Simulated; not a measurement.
**1T-NiS2 monolayer in a perpendicular field**

Aim: how the 1T-NiS2 monolayer screens a field along its normal, and what the field does to its bands. A positive field points along +c.

Calculated with an electronic-structure code; plane-wave DFT, PBE-D3(BJ), built-in PAW (set soft_1); PAW set soft_1.

## 1. Set-up

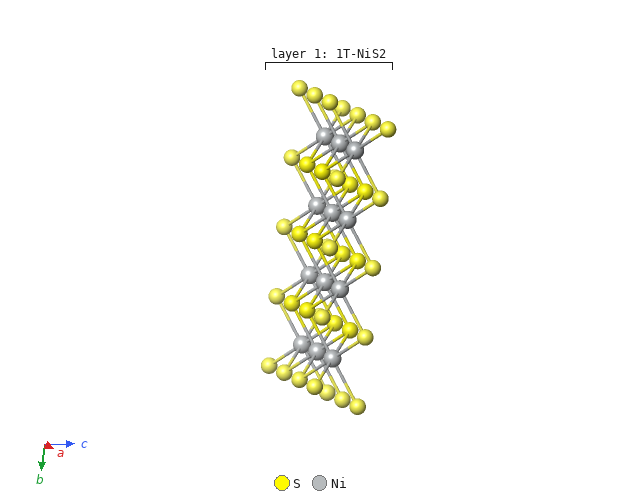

Start, viewed from the side, with the c axis across the page; sulfur yellow, nickel light grey. 2×3×1 cells are drawn. Some periodic images of atoms are drawn too.

The cell holds 3 atoms: 2 S and 1 Ni. Cell: a = 3.350 Å, b = 3.350 Å, c = 35.037 Å, α = 90.0°, β = 90.0°, γ = 120.0°. Vacuum lies along c.

## 2. Relaxation

The starting cell is a guess, so the in-plane lattice and the atoms are relaxed first, with the slab cut off from its images along the normal.

input.yaml reads:

```yaml
crystal:
  lattice:
    - [3.35, 0.0, 0.0]
    - [-1.675, 2.9011851027, 0.0]
    - [0.0, 0.0, 35.0374127393]
  atoms:
    - { symbol: S, position: [0.6666666667, 0.3333333333, 0.4709251828] }
    - { symbol: Ni, position: [0.0, 0.0, 0.5] }
    - { symbol: S, position: [0.3333333333, 0.6666666667, 0.5290748172] }
  periodic: [true, true, false]
kpoints:
  mp_grid: { grid: [12, 12, 1] }
hamiltonian:
  xc: pbe
  dispersion: d3bj
  pseudopotentials: { kind: paw, paw: { folder: soft_1 } }
scf:
  occupations: { method: fermi_dirac, width: 0.05 }
  convergence: { dr2_threshold: 1.0e-09 }
relax:
  f_tol: 0.004
  max_steps: 90
  cell: {}
output:
  write_potential: true
  write_density: true
  volumetric_format: npy
```

Launch:

```sh
$ dft run input.yaml --threads 2 --pin off --max-ram 3072MiB --backend cpu --events-out ev --progress --plain --runs-dir out
```

Numbers of over 12 decimals in the logs are rounded to 6 here.

Log:

```text
Warning: relax.cell: scf.convergence.dr2_threshold = 1e-9 eV is looser than the 2.0704032981e-10 eV advised for a relaxation that steers and ends on the stress (1e-10 eV for each atom of the cell: 3, times the square of relax.cell.stress_2d_tol = 0.05 N/m over 12.0 Å (the atoms' height at the walk's start and 5 Å past either face), 4.154e-2 GPa, over a crystal's default 0.05). What an SCF threshold leaves in a stress goes as its square root, and in the free energy as the threshold itself, and one threshold admits the most on a small cell: [figures from the program's tests cut] Set scf.convergence.dr2_threshold to 2.0704032981e-10 eV or tighter. [rest of the remark cut]
Engine: dft, aarch64-unknown-linux-gnu
Pseudopotentials: kind: paw
Pseudopotential: S, paw, valence charge 6, recommended cutoff 420 eV (normal), soft_1/S.paw
Pseudopotential: Ni, paw, valence charge 18, recommended cutoff 420 eV (normal), soft_1/Ni.paw
Functional definition: PBE
  parameter kappa = 0.804
  parameter beta = 0.066725
  exchange = pbe_x(kappa = kappa, mu = beta*pi^2/3)
  correlation = pbe_c(beta = beta)
Crystal: 3 atoms, lattice volume = 340.528 Å³
Basis set: ecut = 420 eV, 6753 PW (Γ), exchange–correlation on 48×48×480 points (8 copies of the dense FFT grid, shifted against one another)
Bands: 19, of which v1, the nominal top of the filled ones, is band 15 counted from 1 (14 counted from 0)
Symmetry: 12 space group operations
Space group: P-3m1 (ITA 164), of the structure as read, at distance tolerance 7.0e-5 Å
k-points: 19 of 144
Non-local potential: S, projectors of the file, l = 0: 2, l = 1: 2, l = 2: 1
Non-local potential: Ni, projectors of the file, l = 0: 3, l = 1: 2, l = 2: 3, l = 3: 1
PAW form: soft (Blöchl's): semilocal exchange-correlation on the pseudo side does not see the compensation charge
PAW one-centre angular grid: S, 110 points (default); XC on 64 Gauss nodes
PAW one-centre angular grid: Ni, 590 points (default); XC on 64 Gauss nodes
Initial density: superposition of atomic densities (neutral atoms: chi_scale 0, normalization atom)
Initial wavefunctions: pseudopotential atomic-orbital guess
Functional: x = pbe(κ = 0.804, μ = 0.219515), c = pbe(β = 0.066725)
SCF iter   1: F=—  HF=-7645.476533 eV  |F-HF|=—  |Δ(HF+E_count)|=         —  Δρ=2.69e-2  dr2=2.92e0  ethr=3.10e-3  ⟨swp⟩=19.0  Hψ=4094  notcnv=0
preconditioner: auto → LDOS  [insulator: Δε(μ)=0.202 eV  Ē_g=9.500 eV  σ=0.050 eV  W_gap=0.76  n_scr=20 (ndim 8)  ℏωp=9.4 eV  f_vac=0.824  D(μ)=0.62/eV (n_scr^D=6)  ε∞_Penn≈2.0  β→1.0]
SCF iter   2: F=—  HF=-7647.216212 eV  |F-HF|=—  |Δ(HF+E_count)|=    1.74e0  Δρ=9.22e-2  dr2=2.37e1  ethr=3.10e-3  ⟨swp⟩=5.6  Hψ=1218  notcnv=0  recentre
preconditioner: auto → Resta (q_TF=auto, 1.820 Å⁻¹)  ε∞=2.2  [insulator: Δε(μ)=1.109 eV  Ē_g=8.633 eV  σ=0.050 eV  W_gap=1.00  n_scr=20 (ndim 8)  ℏωp=9.4 eV  f_vac=0.827  D(μ)=0.00/eV (n_scr^D=0)  ε∞_Penn≈2.2  vacuum switching on, ρ_ref=5.4e-3 e/Å³  β→0.5]
SCF iter   3: F=—  HF=-7645.174126 eV  |F-HF|=—  |Δ(HF+E_count)|=    2.04e0  Δρ=1.99e-2  dr2=1.35e0  ethr=3.10e-3  ⟨swp⟩=6.0  Hψ=1270  notcnv=0
SCF iter   4: F=—  HF=-7644.986104 eV  |F-HF|=—  |Δ(HF+E_count)|=   1.88e-1  Δρ=3.79e-3  dr2=2.40e-2  ethr=3.10e-3  ⟨swp⟩=2.7  Hψ=700  notcnv=0
SCF iter   5: F=—  HF=-7644.988434 eV  |F-HF|=—  |Δ(HF+E_count)|=   2.33e-3  Δρ=1.75e-3  dr2=1.10e-2  ethr=7.98e-5  ⟨swp⟩=4.2  Hψ=943  notcnv=0
SCF iter   6: F=—  HF=-7644.988052 eV  |F-HF|=—  |Δ(HF+E_count)|=   3.82e-4  Δρ=3.27e-4  dr2=1.50e-4  ethr=3.66e-5  ⟨swp⟩=2.9  Hψ=566  notcnv=0
SCF iter   7: F=—  HF=-7644.988741 eV  |F-HF|=—  |Δ(HF+E_count)|=   6.89e-4  Δρ=2.43e-4  dr2=1.50e-4  ethr=4.98e-7  ⟨swp⟩=3.5  Hψ=961  notcnv=0
SCF iter   8: F=—  HF=-7644.988760 eV  |F-HF|=—  |Δ(HF+E_count)|=   1.94e-5  Δρ=1.95e-5  dr2=7.31e-7  ethr=4.98e-7  ⟨swp⟩=2.0  Hψ=472  notcnv=0
SCF iter   9: F=—  HF=-7644.988748 eV  |F-HF|=—  |Δ(HF+E_count)|=   1.18e-5  Δρ=5.89e-6  dr2=6.82e-8  ethr=2.44e-9  ⟨swp⟩=3.7  Hψ=965  notcnv=0
SCF iter  10: F=—  HF=-7644.988748 eV  |F-HF|=—  |Δ(HF+E_count)|=   3.91e-8  Δρ=2.00e-6  dr2=8.55e-9  ethr=2.27e-10  ⟨swp⟩=3.8  Hψ=884  notcnv=0
SCF iter  11: F=—  HF=-7644.988748 eV  |F-HF|=—  |Δ(HF+E_count)|=   3.72e-9  Δρ=1.49e-6  dr2=5.09e-9  ethr=2.85e-11  ⟨swp⟩=3.4  Hψ=789  notcnv=0
SCF iter  12: F=—  HF=-7644.988748 eV  |F-HF|=—  |Δ(HF+E_count)|=  6.49e-10  Δρ=9.12e-7  dr2=2.07e-9  ethr=1.70e-11  ⟨swp⟩=1.2  Hψ=386  notcnv=0
SCF iter  13: F=-7644.988748 eV  HF=-7644.988748 eV  |F-HF|=7.97e-10  |Δ(HF+E_count)|=  2.56e-10  Δρ=6.78e-8  dr2=2.24e-11  ethr=3.33e-12  ⟨swp⟩=11.5  Hψ=2750  notcnv=0
SCF 1 converged in 13 iterations: F = -7644.988748 eV  dr2 = 2.24e-11
  greatest PAW one-centre occupation: 1.000 electrons in one spin orbital (limit 2), on the Ni atom at site 1 (counted from 0), in its partial waves of l = 1
relax step   1: F+E_penalty+E_count = -7644.98874821 eV  Δ(F+E_penalty+E_count) = +0.000e0 eV  max|allowed force component| = 1.946e0 eV/Å  Δτ_max = 0.0000 Å  P = +4.367 N/m  Ω = 340.528 Å³  fix = [c, alpha, beta]  reactions: c +0.000 N/m  (13 SCF iters, accepted)
Crystal: 3 atoms, lattice volume = 332.225 Å³
Basis set: ecut = 420 eV, 6597 PW (Γ), exchange–correlation on 48×48×480 points (8 copies of the dense FFT grid, shifted against one another)
Initial density: handed on by an earlier stage of this run
Initial wavefunctions: those handed on with the density
iter 1 solved again at ethr=1.33e-4 eV; its pass at ethr=3.10e-3 eV (dr2=3.98e-2 eV) is discarded
SCF iter   1: F=—  HF=-7645.255366 eV  |F-HF|=—  |Δ(HF+E_count)|=         —  Δρ=5.28e-3  dr2=4.06e-2  ethr=1.33e-4  ⟨swp⟩=3.2  Hψ=3298  notcnv=0
preconditioner: auto → Resta (q_TF=auto, 1.827 Å⁻¹)  ε∞=2.2  [insulator: Δε(μ)=0.697 eV  Ē_g=8.771 eV  σ=0.050 eV  W_gap=1.00  n_scr=20 (ndim 8)  ℏωp=9.6 eV  f_vac=0.821  D(μ)=0.00/eV (n_scr^D=0)  ε∞_Penn≈2.2  vacuum switching on, ρ_ref=5.6e-3 e/Å³]
SCF iter   2: F=—  HF=-7645.269082 eV  |F-HF|=—  |Δ(HF+E_count)|=   1.37e-2  Δρ=9.37e-3  dr2=2.11e-1  ethr=1.33e-4  ⟨swp⟩=2.8  Hψ=683  notcnv=0  recentre
SCF iter   3: F=—  HF=-7645.252445 eV  |F-HF|=—  |Δ(HF+E_count)|=   1.66e-2  Δρ=4.16e-3  dr2=3.25e-2  ethr=1.33e-4  ⟨swp⟩=4.6  Hψ=1044  notcnv=0
SCF iter   4: F=—  HF=-7645.248712 eV  |F-HF|=—  |Δ(HF+E_count)|=   3.73e-3  Δρ=1.53e-3  dr2=2.57e-3  ethr=1.08e-4  ⟨swp⟩=2.3  Hψ=486  notcnv=0
SCF iter   5: F=—  HF=-7645.249092 eV  |F-HF|=—  |Δ(HF+E_count)|=   3.81e-4  Δρ=1.20e-3  dr2=2.91e-3  ethr=8.58e-6  ⟨swp⟩=2.9  Hψ=732  notcnv=0
SCF iter   6: F=—  HF=-7645.248774 eV  |F-HF|=—  |Δ(HF+E_count)|=   3.18e-4  Δρ=2.05e-4  dr2=6.56e-5  ethr=8.58e-6  ⟨swp⟩=2.4  Hψ=541  notcnv=0
[...]
SCF 2 converged in 11 iterations: F = -7645.248693 eV  dr2 = 6.80e-11
relax step   2: F+E_penalty+E_count = -7645.24869299 eV  Δ(F+E_penalty+E_count) = -2.599e-1 eV  max|allowed force component| = 4.970e-1 eV/Å  Δτ_max = 0.1247 Å  P = +1.581 N/m  Ω = 332.225 Å³  energy of the carried Pulay correction = +3.408e-4 eV  fix = [c, alpha, beta]  reactions: c +0.000 N/m  (11 SCF iters, accepted)
Crystal: 3 atoms, lattice volume = 331.879 Å³
iter 1 solved again at ethr=7.24e-6 eV; its pass at ethr=3.10e-3 eV (dr2=2.17e-3 eV) is discarded
SCF iter   1: F=—  HF=-7645.267963 eV  |F-HF|=—  |Δ(HF+E_count)|=         —  Δρ=1.21e-3  dr2=2.01e-3  ethr=7.24e-6  ⟨swp⟩=4.1  Hψ=3110  notcnv=0
preconditioner: auto → Resta (q_TF=auto, 1.828 Å⁻¹)  ε∞=2.2  [insulator: Δε(μ)=0.516 eV  Ē_g=8.661 eV  σ=0.050 eV  W_gap=0.99  n_scr=20 (ndim 8)  ℏωp=9.6 eV  f_vac=0.820  D(μ)=0.02/eV (n_scr^D=0)  ε∞_Penn≈2.2  vacuum switching on, ρ_ref=5.4e-3 e/Å³]
SCF iter   2: F=—  HF=-7645.267928 eV  |F-HF|=—  |Δ(HF+E_count)|=   3.49e-5  Δρ=1.30e-3  dr2=3.60e-3  ethr=6.70e-6  ⟨swp⟩=2.4  Hψ=531  notcnv=0
SCF iter   3: F=—  HF=-7645.268383 eV  |F-HF|=—  |Δ(HF+E_count)|=   4.55e-4  Δρ=1.83e-3  dr2=8.87e-3  ethr=6.70e-6  ⟨swp⟩=3.3  Hψ=821  notcnv=0  recentre
SCF iter   4: F=—  HF=-7645.267558 eV  |F-HF|=—  |Δ(HF+E_count)|=   8.25e-4  Δρ=1.67e-4  dr2=4.51e-5  ethr=6.70e-6  ⟨swp⟩=2.7  Hψ=615  notcnv=0
SCF iter   5: F=—  HF=-7645.267603 eV  |F-HF|=—  |Δ(HF+E_count)|=   4.54e-5  Δρ=5.85e-5  dr2=6.40e-6  ethr=1.50e-7  ⟨swp⟩=2.9  Hψ=746  notcnv=0
SCF iter   6: F=—  HF=-7645.267610 eV  |F-HF|=—  |Δ(HF+E_count)|=   6.13e-6  Δρ=8.76e-6  dr2=2.19e-7  ethr=2.13e-8  ⟨swp⟩=2.6  Hψ=629  notcnv=0
SCF iter   7: F=—  HF=-7645.267590 eV  |F-HF|=—  |Δ(HF+E_count)|=   1.94e-5  Δρ=1.66e-6  dr2=9.53e-9  ethr=7.29e-10  ⟨swp⟩=3.2  Hψ=764  notcnv=0
SCF iter   8: F=-7645.267590 eV  HF=-7645.267590 eV  |F-HF|=2.68e-9  |Δ(HF+E_count)|=   1.30e-8  Δρ=4.05e-7  dr2=5.77e-10  ethr=3.33e-12  ⟨swp⟩=10.7  Hψ=3414  notcnv=0
SCF 3 converged in 8 iterations: F = -7645.267590 eV  dr2 = 5.77e-10
relax step   3: F+E_penalty+E_count = -7645.26759009 eV  Δ(F+E_penalty+E_count) = -1.890e-2 eV  max|allowed force component| = 6.016e-2 eV/Å  Δτ_max = 0.0353 Å  P = +0.468 N/m  Ω = 331.879 Å³  energy of the carried Pulay correction = +3.552e-4 eV  fix = [c, alpha, beta]  reactions: c +0.000 N/m  (8 SCF iters, accepted)
[...]
relax step   4: F+E_penalty+E_count = -7645.26829668 eV  Δ(F+E_penalty+E_count) = -7.066e-4 eV  max|allowed force component| = 4.015e-3 eV/Å  Δτ_max = 0.0016 Å  P = +0.103 N/m  Ω = 333.177 Å³  energy of the carried Pulay correction = +3.013e-4 eV  fix = [c, alpha, beta]  reactions: c +0.000 N/m  (10 SCF iters, accepted)
[...]
relax step   5: F+E_penalty+E_count = -7645.26832248 eV  Δ(F+E_penalty+E_count) = -2.579e-5 eV  max|allowed force component| = 4.589e-4 eV/Å  Δτ_max = 0.0008 Å  P = +0.009 N/m  Ω = 333.670 Å³  energy of the carried Pulay correction = +2.809e-4 eV  fix = [c, alpha, beta]  reactions: c +0.000 N/m  (7 SCF iters, accepted)
Initial wavefunctions: pseudopotential atomic-orbital guess (no wavefunctions were taken with the density)
iter 1 solved again at ethr=1.46e-6 eV; its pass at ethr=3.10e-3 eV (dr2=4.38e-4 eV) is discarded
SCF iter   1: F=—  HF=-7645.268056 eV  |F-HF|=—  |Δ(HF+E_count)|=         —  Δρ=1.11e-5  dr2=1.40e-7  ethr=1.46e-6  ⟨swp⟩=5.0  Hψ=5099  notcnv=0
eigensolver tolerance schedule: the retry pair's looser diagonalisation over-reported the residual by 3118.04 of it (diagonalisation noise at an unbounded share of the residual, at the tolerance the schedule requests for it); recorded, not acted on — ethr = c·dr2/N_el stays at c = 1.0e-1
preconditioner: auto → Resta (q_TF=auto, 1.826 Å⁻¹)  ε∞=2.2  [insulator: Δε(μ)=0.526 eV  Ē_g=8.635 eV  σ=0.050 eV  W_gap=0.99  n_scr=20 (ndim 8)  ℏωp=9.5 eV  f_vac=0.821  D(μ)=0.02/eV (n_scr^D=0)  ε∞_Penn≈2.2  vacuum switching on, ρ_ref=5.4e-3 e/Å³]
SCF iter   2: F=—  HF=-7645.268077 eV  |F-HF|=—  |Δ(HF+E_count)|=   2.18e-5  Δρ=2.15e-5  dr2=9.26e-7  ethr=4.68e-10  ⟨swp⟩=5.5  Hψ=1295  notcnv=0
SCF iter   3: F=—  HF=-7645.268078 eV  |F-HF|=—  |Δ(HF+E_count)|=   2.63e-7  Δρ=3.22e-5  dr2=2.87e-6  ethr=4.68e-10  ⟨swp⟩=3.6  Hψ=818  notcnv=0  recentre
SCF iter   4: F=—  HF=-7645.268077 eV  |F-HF|=—  |Δ(HF+E_count)|=   2.89e-7  Δρ=3.53e-6  dr2=2.10e-8  ethr=4.68e-10  ⟨swp⟩=3.1  Hψ=789  notcnv=0
SCF iter   5: F=-7645.268077 eV  HF=-7645.268077 eV  |F-HF|=2.61e-10  |Δ(HF+E_count)|=   1.10e-9  Δρ=5.87e-7  dr2=7.00e-10  ethr=3.33e-12  ⟨swp⟩=16.5  Hψ=3945  notcnv=0
SCF 6 converged in 5 iterations: F = -7645.268077 eV  dr2 = 7.00e-10
relax step   6: F+E_penalty+E_count = -7645.26807731 eV  Δ(F+E_penalty+E_count) = +2.452e-4 eV  max|allowed force component| = 4.084e-4 eV/Å  Δτ_max = 0.0000 Å  P = +0.008 N/m  Ω = 333.670 Å³  fix = [c, alpha, beta]  reactions: c +0.000 N/m  stress off target by 8.00e-3 N/m on what of the cell is left free  SCF on the basis re-selected at this cell (its energy is not comparable with the rows above)  (5 SCF iters)
basis re-selected at this cell: Δ(F+E_penalty+E_count) = +2.452e-4 eV, ΔP = -0.001 N/m vs the last step (what re-selecting the basis moved, of the pressure what is left beyond the Pulay correction that the steps carried, after the strain that the cell walked since its last selection, with what the two solves' SCF thresholds leave and, on support functions, any second-order correction that the steps lacked; it is no m [...]
SCF converged after 5 iterations
Free energy (F): -7645.268077 eV
Harris-Foulkes:  -7645.268077 eV  (|F-HF|=2.61e-10)
Internal energy: -7645.267796 eV  (E = F + TS)
E sigma→0 (E₀):  -7645.267936 eV
Entropy (-TS):   -0.000282 eV (-0.094 meV/atom)
Fermi energy:    -5.496199 eV
--- Per-component energies (eV) ---
  E_band       = -872.900853
  E_kinetic    = 549.202069
  E_local      = -70335.410162  (includes V_loc(G=0)·N_el)
  E_nonlocal   = -52.078245
  E_hartree    = 34941.949086
  E_xc         = -290.276712
  E_vxc        = -310.535575  (∫ρ·V_xc dr)
  E_paw        = -2868.143418  (= ΣΔE_a)
  E_vpaw       = -607.976484  (= ΣTr[D̂ρ^β])
  E_aug_tail   = 0.000927  (compensation charges beyond the density's cutoff)
  E_ewald      = 30410.212412
  E_disp       = -0.723752  (pairwise vdW)
  E_smearing   = -0.000282  (= −TS)
  E_closure    = -0.000000  (closes the sum)
  Σ components = -7645.268077   (vs F -7645.268077, Δ=0.00e0)
--- Forces (eV/Å), atoms counted from 1 ---
  atom   1  S      0.00000000    -0.00000000     0.00040844
  atom   2  Ni     0.00000000     0.00000000     0.00000000
  atom   3  S     -0.00000000     0.00000000    -0.00040844
  max |Σ_I F_I| component: 5.42e-20 eV/Å
--- 2D stress c σ (N/m, compression-positive) ---
        0.008001      -0.000000       0.000000
        0.000000       0.008001      -0.000000
        0.000000      -0.000000       0.000000
  P = ½ c Tr σ = 0.0080 N/m
--- Band table (eV; the first three rows and the last of 19) ---
  k-point 0: bands = [... 11 lower, -7.1548, -6.5867, -5.7303, -5.7303, -3.8554, -3.8554, -0.5807, -0.4339]
  k-point 1: bands = [... 11 lower, -7.2520, -6.4548, -6.0257, -5.8150, -4.2280, -3.9146, -0.4409, -0.3049]
  k-point 2: bands = [... 11 lower, -7.5408, -6.5376, -6.1638, -6.0841, -4.9491, -4.0159, -0.0732, 0.0248]
  k-point 18: bands = [... 11 lower, -8.7819, -8.0316, -7.2074, -7.2074, -4.9226, -4.9226, 1.1914, 2.8895]
  the weakly bound empty levels are not read free of the cell's end (no_gap_told)
--- Relaxed structure (5 steps of the walk, 5 accepted, 1 SCFs on fresh bases) ---
  F+E_penalty+E_count = -7645.26807731 eV   max|allowed force component| = 4.084e-4 eV/Å   (the final SCF, on the basis selected at the relaxed cell)
  cell:  # Å, volume = 333.6697 Å³
    - [3.316096, 0, 0]
    - [-1.658048, 2.871823, 0]
    - [0, 0, 35.0374127393]
  atoms:
    - { symbol: S, position: [0.666667, 0.333333, 0.466335] }
    - { symbol: Ni, position: [0, 0, 0.500000] }
    - { symbol: S, position: [0.333333, 0.666667, 0.533665] }
```

Run time: 51 s. Hardware: 2 threads of Arm Neoverse N1, shared host; peak memory 0.56 GiB.

This run has no spin polarisation, although Ni can carry a moment.

Step by step:

```tsv
step	energy less that of the first step (eV)	largest force component (eV/Å)	volume (Å³)
1	0.0000	1.9460	340.53
2	-0.2599	0.4970	332.23
3	-0.2788	0.0602	331.88
4	-0.2795	0.0040	333.18
5	-0.2796	0.0005	333.67
6*	-0.2793	0.0004	333.67
```

Relaxation steps marked * repeat the geometry before them on a plane-wave basis chosen anew for their cell, so energy and pressure can jump there.

Forces are held to the 12 operations that the run works with; a distortion that breaks them can't arise in this run.

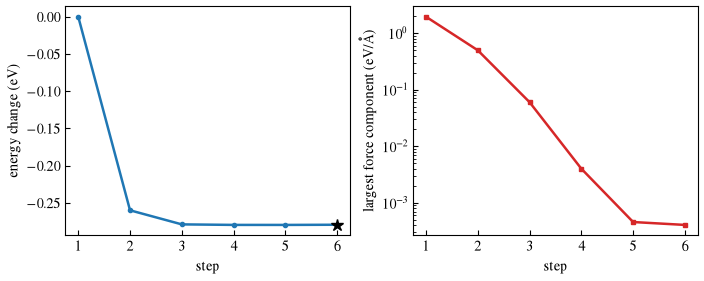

Energy and largest force along the relaxation. Stars mark steps on a basis chosen anew.

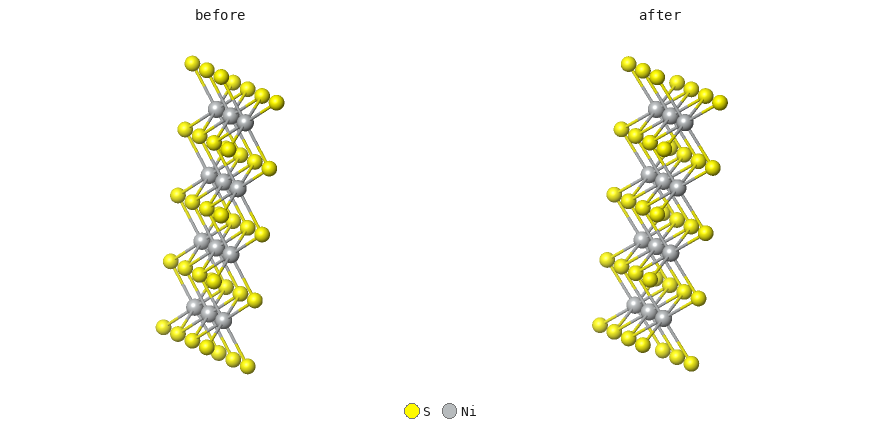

Before and after, at one scale.

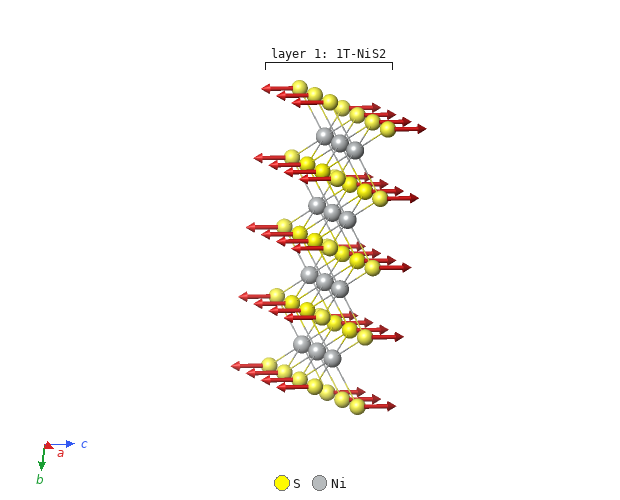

Displacements in the relaxation, exaggerated, measured against the changing cell; the longest in the cell stands for 0.16 Å. 2×3×1 cells are drawn. Some periodic images of atoms are drawn too.

```tsv
cell as run	before	after	change
a (Å)	3.350	3.316	-1.0 %
b (Å)	3.350	3.316	-1.0 %
```

The atoms that moved most (Å, along periodic axes as changes of fractional coordinates times the final cell, across vacuum about the mean position):

```tsv
atom	dx	dy	dz	length
S3	0.000	0.000	0.161	0.161
S1	0.000	0.000	-0.161	0.161
```

The relaxed structure:

```xyz
3
Lattice="3.3161 0.0000 0.0000 -1.6580 2.8718 0.0000 0.0000 0.0000 35.0374" Properties=species:S:1:pos:R:3
S     1.6580    0.9573   16.3392
Ni    0.0000    0.0000   17.5187
S     0.0000    1.9145   18.6982
```

This step gave:

```yaml
energy_at_zero_smearing: -7645.2679 eV
```

The lattice constant a goes from 3.350 to 3.316 Å.

[end of part 1 of 2]

[Logs are printed without paths, hosts, clocks, repeated set-up lines and the standing remarks that a program may print on its own settings, such as how far it seeks lower states.]

[Hosts, paths, dates, database ids (printed as entryN), source tags and the programs' standing remarks are cut or masked in the printed files.]

[Maps of the electrostatic potential energy from the program leave out the sawtooth potential of an applied field or a dipole correction, so their vacuum need not be flat; planar profiles and work functions include it.]
